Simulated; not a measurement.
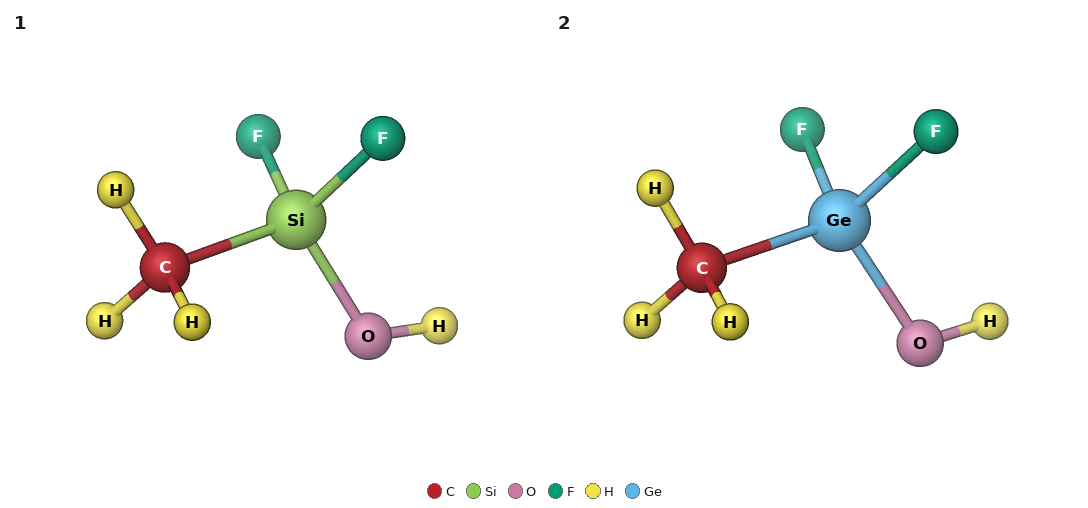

2 molecules with one skeleton, seen from the same side and at one scale. Charge 0, singlet. Computed geometries: PBE0-D4/def2-TZVP optimisations, one conformation each. Properties computed with an electronic-structure code.

One atom differs, called X below: Si in panel 1, Ge in panel 2. Their formulas are CH4F2OSi (`C[Si](O)(F)F`), CH4F2GeO (`[CH3][Ge]([OH])([F])[F]`).

### In which is the HOMO–LUMO gap larger (PBE-D4/def2-TZVPP)?

In panel 1 (X = Si).

### In which is the HOMO energy (Kohn–Sham orbital) higher (PBE-D4/def2-TZVPP)?

In panel 2 (X = Ge).

Give the values. With PBE0-D4/def2-TZVP: length of X–C (Å), mean length of X–F (Å), length of X–O (Å), angle C–X–O (°), harmonic zero-point energy (kJ/mol). With PBE-D4/def2-TZVPP: dipole moment (D), HOMO energy (Kohn–Sham orbital) (eV), HOMO–LUMO gap (eV).

| quantity | 1 (Si) | 2 (Ge) | 2 − 1 |
| --- | --- | --- | --- |
| length of X–C (Å) | 1.831 | 1.911 | +0.080 |
| mean length of X–F (Å) | 1.590 | 1.727 | +0.137 |
| length of X–O (Å) | 1.621 | 1.748 | +0.127 |
| angle C–X–O (°) | 109.9 | 112.4 | +2.5 |
| dipole moment (D) | 1.07 | 1.91 | +0.84 |
| HOMO energy (Kohn–Sham orbital) (eV) | −8.18 | −7.90 | +0.28 |
| HOMO–LUMO gap (eV) | 7.98 | 6.95 | −1.03 |
| harmonic zero-point energy (kJ/mol) | 150.8 | 145.3 | −5.5 |

Wall times with 9 atoms in the input: PBE-D4/def2-TZVPP single point (2 runs), 1.8 to 1.9 s each; PBE0-D4/def2-TZVP relaxation (2 runs), 17 to 28 s each; PBE0-D4/def2-TZVP vibrational analysis (2 runs), 72 s to 1.7 min each. They ran on 4 threads of AMD EPYC 7B13 (where recorded). The times give a sense of scale, and aren't a controlled comparison. Some hosts were shared, and the program was a development build.
